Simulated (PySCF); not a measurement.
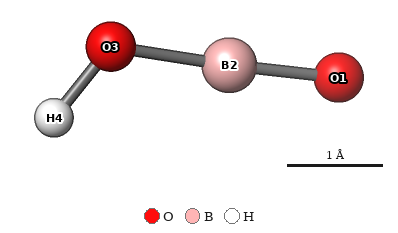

Fig. 1: The structure as given in the input (ball-and-stick view, seen at a tilt; atoms are numbered from 1 in the order of the input).

## Run report: BHO2, geometry relaxation

System: BHO2, SMILES O=BO.
Method: SVWN5/def2-SVP, RKS (PySCF 2.14.0).

The geometry comes from this level: PBE0-D4/def2-TZVP symmetrised. Figures and captions count atoms from 1; the log counts them from 0 in places.

Input file (input.py)
```python
from pyscf import gto, dft, symm
from pyscf.hessian import thermo
from pyscf.geomopt.geometric_solver import kernel as optimise

mol = gto.M(
    atom='''
O   -1.207633   0.418186   0.189123
B   -0.076433   0.026686   0.009223
O    1.164167  -0.407314  -0.130777
H    1.509767  -0.458814  -1.025077
''',
    verbose=3,
    max_memory=1860,
    basis='def2-svp',
)

mf = dft.RKS(mol, xc='svwn')
mf.conv_tol = 1e-10
mf.grids.level = 4
converged, mol_eq = optimise(mf, maxsteps=80)
print('converged:', converged)
print(mol_eq.tostring())

mf.reset(mol_eq)
mol = mol_eq
mf.kernel()
e_final = mf.e_tot
print(f'total energy: {e_final:.8f} hartree')
hess = mf.Hessian().kernel()
modes = thermo.harmonic_analysis(mol, hess)
thermo.dump_normal_mode(mol, modes)
symm.geom.TOLERANCE = 1e-3  # for the symmetry number
th = thermo.thermo(mf, modes['freq_au'], 298.15, 101325)
thermo.dump_thermo(mol, th)
```

Launch command:
```bash
OMP_NUM_THREADS=1 python input.py
```

Output
```
#|     Arguments passed to driver run_optimizer():      |#
customengine              <pyscf.geomopt.geometric_solver.PySCFEngine object>
maxiter                   80
----------------------------------------------------------
Custom engine selected.
Bonds will be generated from interatomic distances less than 1.20 times sum of covalent radii
12 internal coordinates being used (instead of 12 Cartesians)
Internal coordinate system (atoms numbered from 1):
Distance 1-2
Distance 2-3
Distance 3-4
Angle 2-3-4
LinearAngleX 1-2-3
LinearAngleY 1-2-3
Translation-X 1-4
Translation-Y 1-4
Translation-Z 1-4
Rotation-A 1-4
Rotation-B 1-4
Rotation-C 1-4
<class 'geometric.internal.Distance'> : 3
<class 'geometric.internal.Angle'> : 1
<class 'geometric.internal.LinearAngle'> : 2
<class 'geometric.internal.TranslationX'> : 1
<class 'geometric.internal.TranslationY'> : 1
<class 'geometric.internal.TranslationZ'> : 1
<class 'geometric.internal.RotationA'> : 1
<class 'geometric.internal.RotationB'> : 1
<class 'geometric.internal.RotationC'> : 1
> ===== Optimization Info: ====
> Job type: Energy minimization
> Maximum number of optimization cycles: 80
> Initial / maximum trust radius (Angstrom): 0.100 / 0.300
> Convergence Criteria:
> Will converge when all 5 criteria are reached:
>  |Delta-E| < 1.00e-06
>  RMS-Grad  < 3.00e-04
>  Max-Grad  < 4.50e-04
>  RMS-Disp  < 1.20e-03
>  Max-Disp  < 1.80e-03
> === End Optimization Info ===

Geometry optimization cycle 1
Cartesian coordinates (Angstrom)
 Atom        New coordinates             dX        dY        dZ
   O  -1.207633   0.418186   0.189123    0.000000  0.000000  0.000000
   B  -0.076433   0.026686   0.009223    0.000000  0.000000  0.000000
   O   1.164167  -0.407314  -0.130777    0.000000  0.000000  0.000000
   H   1.509767  -0.458814  -1.025077    0.000000  0.000000  0.000000

WARN: Mole.unit (angstrom) is changed to Bohr

converged SCF energy = -174.507931904233
--------------- RKS_Scanner gradients ---------------
         x                y                z
0 O     0.0082679053    -0.0028918470    -0.0010419006
1 B    -0.0124051403     0.0043717399     0.0009990304
2 O     0.0095139371    -0.0023716599    -0.0129327542
3 H    -0.0053818758     0.0008789154     0.0129790681
----------------------------------------------
cycle 1: E = -174.507931904  dE = -174.508  norm(grad) = 0.0267094
Step    0 : Gradient = 1.335e-02/1.623e-02 (rms/max) Energy = -174.5079319042
Hessian Eigenvalues: 5.00000e-02 5.00000e-02 5.00000e-02 ... 5.54438e-01 6.14955e-01 9.97311e-01

Geometry optimization cycle 2
Cartesian coordinates (Angstrom)
 Atom        New coordinates             dX        dY        dZ
   O  -1.211553   0.419857   0.189237   -0.003920  0.001671  0.000114
   B  -0.075608   0.026334   0.012134    0.000825 -0.000352  0.002911
   O   1.161487  -0.406561  -0.126900   -0.002680  0.000753  0.003877
   H   1.515761  -0.460341  -1.032126    0.005994 -0.001527 -0.007049
converged SCF energy = -174.508176836278
--------------- RKS_Scanner gradients ---------------
         x                y                z
0 O     0.0011567853    -0.0004184164    -0.0000465247
1 B    -0.0021664656     0.0007697360     0.0000736151
2 O     0.0010549790    -0.0003617510    -0.0002726953
3 H    -0.0000505339    -0.0000019285     0.0002486330
----------------------------------------------
cycle 2: E = -174.508176836  dE = -0.000244932  norm(grad) = 0.00286172
Step    1 : Displace = 5.875e-03/9.346e-03 (rms/max) Trust = 1.000e-01 (=) Grad = 1.431e-03/2.300e-03 (rms/max) E (change) = -174.5081768363 (-2.449e-04) Quality = 1.041
Hessian Eigenvalues: 4.99988e-02 5.00000e-02 5.00000e-02 ... 5.44331e-01 6.14042e-01 9.65046e-01

Geometry optimization cycle 3
Cartesian coordinates (Angstrom)
 Atom        New coordinates             dX        dY        dZ
   O  -1.211460   0.420148   0.188565    0.000093  0.000291 -0.000672
   B  -0.074728   0.026163   0.012640    0.000880 -0.000171  0.000506
   O   1.161390  -0.406440  -0.126594   -0.000096  0.000121  0.000306
   H   1.515120  -0.460027  -1.032401   -0.000641  0.000314 -0.000275
converged SCF energy = -174.50817919578
--------------- RKS_Scanner gradients ---------------
         x                y                z
0 O     0.0000856585    -0.0000427284     0.0000731853
1 B    -0.0001667004     0.0000686681    -0.0001481655
2 O     0.0000646619    -0.0000382988     0.0001295774
3 H     0.0000111637     0.0000003067    -0.0000517220
----------------------------------------------
cycle 3: E = -174.508179196  dE = -2.3595e-06  norm(grad) = 0.000306944
Step    2 : Displace = 7.399e-04/1.035e-03 (rms/max) Trust = 1.414e-01 (+) Grad = 1.535e-04/2.334e-04 (rms/max) E (change) = -174.5081791958 (-2.360e-06) Quality = 1.110
Hessian Eigenvalues: 4.98642e-02 5.00000e-02 5.00000e-02 ... 5.70008e-01 5.99843e-01 9.61071e-01

Geometry optimization cycle 4
Cartesian coordinates (Angstrom)
 Atom        New coordinates             dX        dY        dZ
   O  -1.211357   0.420427   0.188213    0.000103  0.000279 -0.000353
   B  -0.074491   0.026251   0.013007    0.000237  0.000088  0.000367
   O   1.161459  -0.406340  -0.126645    0.000069  0.000100 -0.000051
   H   1.514969  -0.459897  -1.032508   -0.000150  0.000130 -0.000107
converged SCF energy = -174.508179347682
--------------- RKS_Scanner gradients ---------------
         x                y                z
0 O    -0.0000420144     0.0000053813     0.0000511437
1 B     0.0000599997    -0.0000175844    -0.0000959647
2 O    -0.0000294861     0.0000002145     0.0000758050
3 H     0.0000063081     0.0000001587    -0.0000282100
----------------------------------------------
cycle 4: E = -174.508179348  dE = -1.51901e-07  norm(grad) = 0.00015805
```

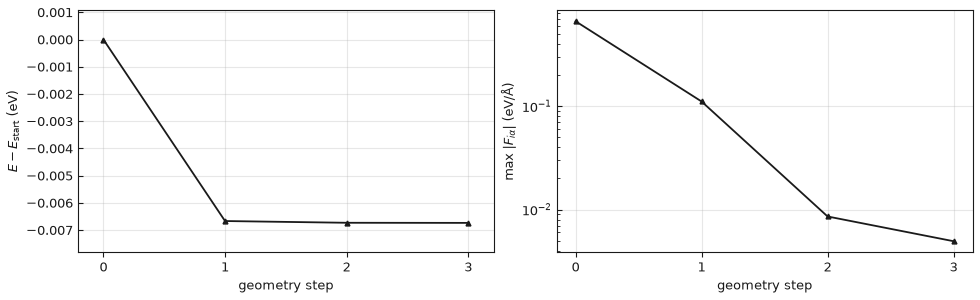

Fig. 2: Progress of the relaxation, step by step (steps are counted from 0). H4 moves most after the best rigid fit: 0.009 Å. By element the largest moves are H 0.009 Å, O 0.005 Å, B 0.004 Å. Among the contacts that change: O3–H4 0.960 → 0.974 Å, O1–B2 1.210 → 1.216 Å, B2–O3 1.322 → 1.317 Å. The energy falls by 0.007 eV in 3 geometry steps. The largest force component goes from 0.67 to 0.0049 eV/Å. (Atoms are counted from 1 in the order of the input.)

```
Step    3 : Displace = 2.930e-04/4.472e-04 (rms/max) Trust = 2.000e-01 (+) Grad = 7.902e-05/1.145e-04 (rms/max) E (change) = -174.5081793477 (-1.519e-07) Quality = 1.353
Hessian Eigenvalues: 4.98642e-02 5.00000e-02 5.00000e-02 ... 5.70008e-01 5.99843e-01 9.61071e-01
Converged! =D

converged: True
O          -1.21135712        0.42042732        0.18821265
B          -0.07449080        0.02625067        0.01300699
O           1.16145930       -0.40633997       -0.12664459
H           1.51496930       -0.45989680       -1.03250774
converged SCF energy = -174.508179347683
total energy: -174.50817935 hartree
Mode                                 0                   1                   2
Irrep
Freq [cm^-1]                      436.1365            492.2386            863.0974
Reduced mass [au]                   3.5917             10.9777              1.3951
Force const [Dyne/A]                0.4025              1.5672              0.6123
Char temp [K]                     627.5033            708.2218           1241.8050
Normal mode                   x     y     z       x     y     z       x     y     z
       0   O                 0.01 -0.01  0.09    0.03  0.09  0.01    0.00 -0.00  0.02
       1   B                -0.03  0.03 -0.23   -0.09 -0.25 -0.02   -0.02  0.02 -0.12
       2   O                -0.01  0.00  0.05    0.03  0.07  0.01    0.05 -0.02  0.08
       3   H                 0.37 -0.15  0.22    0.03  0.08  0.01   -0.73  0.28 -0.28
Mode                                 3                   4                   5
Irrep
Freq [cm^-1]                     1043.9598           2138.0449           3791.7583
Reduced mass [au]                  10.8212             11.3419              1.0670
Force const [Dyne/A]                6.9485             30.5471              9.0381
Char temp [K]                    1502.0258           3076.1706           5455.4959
Normal mode                   x     y     z       x     y     z       x     y     z
       0   O                -0.15  0.05  0.02   -0.11  0.04  0.02   -0.00  0.00  0.00
       1   B                -0.04  0.01  0.01    0.24 -0.08 -0.04   -0.00  0.00 -0.00
       2   O                 0.17 -0.06 -0.03   -0.05  0.02  0.01    0.03 -0.00 -0.05
       3   H                 0.16 -0.06 -0.04   -0.06  0.02  0.01   -0.38  0.06  0.89
temperature 298.1500 [K]
pressure 101325.00 [Pa]
Rotational constants [GHz] 743.56294 9.29986 9.18498
Symmetry number 1
Zero-point energy (ZPE) 0.01997 [Eh]   52427.751 [J/mol]
                           tot       elec      trans        rot        vib
Entropy [J/mol/K]       243.429      0.000    155.889     80.187      7.353
Cv [J/mol/K]             39.795      0.000     12.472     12.472     14.851
Cp [J/mol/K]             48.109      0.000     20.786     12.472     14.851
Internal energy [J/mol]                      3718.434   3718.434  54000.845
Internal energy [Eh]   -174.48478  -174.50818
Enthalpy [J/mol]                             6197.391   3718.434  54000.845
Enthalpy [Eh]          -174.48383
Gibbs free energy [J/mol]                  -40280.854 -20189.403  51808.600
Gibbs free energy [Eh] -174.51148
```

Trajectory as extended XYZ (Å, eV, eV/Å), 4 frames, from step=0 to step=3
```
4
Properties=species:S:1:pos:R:3:forces:R:3 step=0 energy=-4748.60274
O    -1.2076    0.4182    0.1891   -0.4252   0.1487   0.0536
B    -0.0764    0.0267    0.0092    0.6379  -0.2248  -0.0514
O     1.1642   -0.4073   -0.1308   -0.4892   0.1220   0.6650
H     1.5098   -0.4588   -1.0251    0.2767  -0.0452  -0.6674
4
Properties=species:S:1:pos:R:3:forces:R:3 step=1 energy=-4748.60940
O    -1.2116    0.4199    0.1892   -0.0595   0.0215   0.0024
B    -0.0756    0.0263    0.0121    0.1114  -0.0396  -0.0038
O     1.1615   -0.4066   -0.1269   -0.0542   0.0186   0.0140
H     1.5158   -0.4603   -1.0321    0.0026   0.0001  -0.0128
4
Properties=species:S:1:pos:R:3:forces:R:3 step=2 energy=-4748.60947
O    -1.2115    0.4201    0.1886   -0.0044   0.0022  -0.0038
B    -0.0747    0.0262    0.0126    0.0086  -0.0035   0.0076
O     1.1614   -0.4064   -0.1266   -0.0033   0.0020  -0.0067
H     1.5151   -0.4600   -1.0324   -0.0006   0.0000   0.0027
4
Properties=species:S:1:pos:R:3:forces:R:3 step=3 energy=-4748.60947
O    -1.2114    0.4204    0.1882    0.0022  -0.0003  -0.0026
B    -0.0745    0.0263    0.0130   -0.0031   0.0009   0.0049
O     1.1615   -0.4063   -0.1266    0.0015   0.0000  -0.0039
H     1.5150   -0.4599   -1.0325   -0.0003   0.0000   0.0015
```

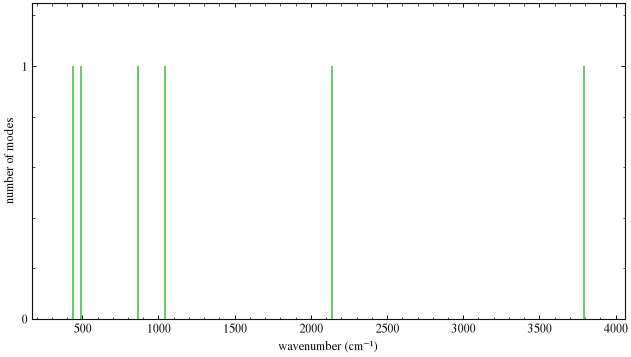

Fig. 3: Harmonic vibrational wavenumbers from the force constants; neighbouring modes closer than 15 cm⁻¹ are counted in one stick. 6 modes from 436 to 3792 cm⁻¹, none imaginary.

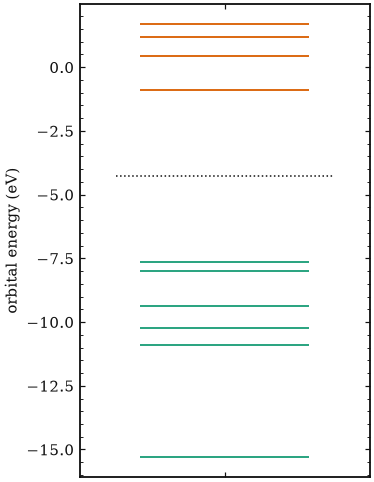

Fig. 4: Orbital energies near the frontier; the dotted line parts filled from empty levels, and levels within 0.02 eV of each other stand side by side. Highest filled −7.62 eV, lowest empty −0.88 eV, 6.74 eV apart.

Summary

| quantity | value |
| --- | --- |
| outcome | converged |
| total energy | −174.508179 hartree |
| basis functions | 47 |
| HOMO | −7.62 eV |
| LUMO | −0.88 eV |
| zero-point energy | 0.019969 hartree |
| dipole moment | 3.74 D |
| wavenumbers, lowest and highest | 436 and 3792 cm⁻¹ |
| hardware | 1 thread of AMD EPYC (Zen 5), 16 GiB of memory available, shared host |
| wall time | 9.9 s |
| peak memory | 0.43 GiB |
